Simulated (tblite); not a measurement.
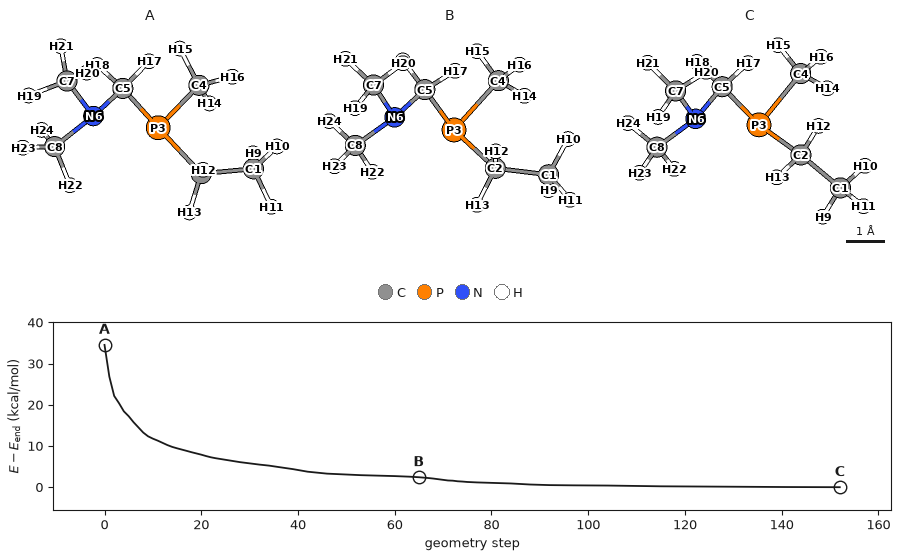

Frames of a relaxation of C6H16NP, marked on the history of the run. The picture is a ball-and-stick view, seen at a tilt.

Theory: tblite 0.8.0, GFN2-xTB geometry optimisation, gas phase. 

Question: What happens along the run?

Answer: The energy falls by 34.6 kcal/mol in 152 geometry steps. The atom that moves furthest after the best rigid fit is H9 (1.94 Å). Largest moves by element: H 1.94 Å, C 0.62 Å, P 0.28 Å, N 0.26 Å. Some distances before and after: P3–C5 1.832 → 1.869 Å, C1–H11 1.124 → 1.089 Å, C5–H17 1.130 → 1.095 Å, C1–H9 1.108 → 1.088 Å. Among the angles between lasting bonds that change: C2–P3–C5 114.4° → 96.4°, C4–P3–C5 107.2° → 96.5°, C2–P3–C4 106.0° → 99.5°. Groups turn about C2–P3 by about 60°, N6–C7 by about 35°, C1–C2 by about 35°. From step 0 to 65: H9 moves most (1.00 Å), energy −32.1 kcal/mol. From step 65 to 152: H atoms move most (1.04 Å), energy −2.42 kcal/mol.

| step | E − E(0), kcal/mol |
| --- | --- |
| 0 | 0.00 |
| 1 | -7.71 |
| 2 | -12.39 |
| 3 | -14.16 |
| 4 | -16.14 |
| 5 | -17.32 |
| 6 | -18.77 |
| 7 | -20.05 |
| 8 | -21.28 |
| 9 | -22.20 |
| 10 | -22.77 |
| 17 | -25.75 |
| 25 | -27.92 |
| 32 | -29.07 |
| 40 | -30.38 |
| 47 | -31.32 |
| 55 | -31.70 |
| 62 | -31.95 |
| 70 | -32.80 |
| 77 | -33.40 |
| 85 | -33.72 |
| 92 | -34.05 |
| 100 | -34.13 |
| 107 | -34.22 |
| 115 | -34.35 |
| 122 | -34.39 |
| 130 | -34.47 |
| 137 | -34.50 |
| 145 | -34.54 |
| 152 | -34.56 |
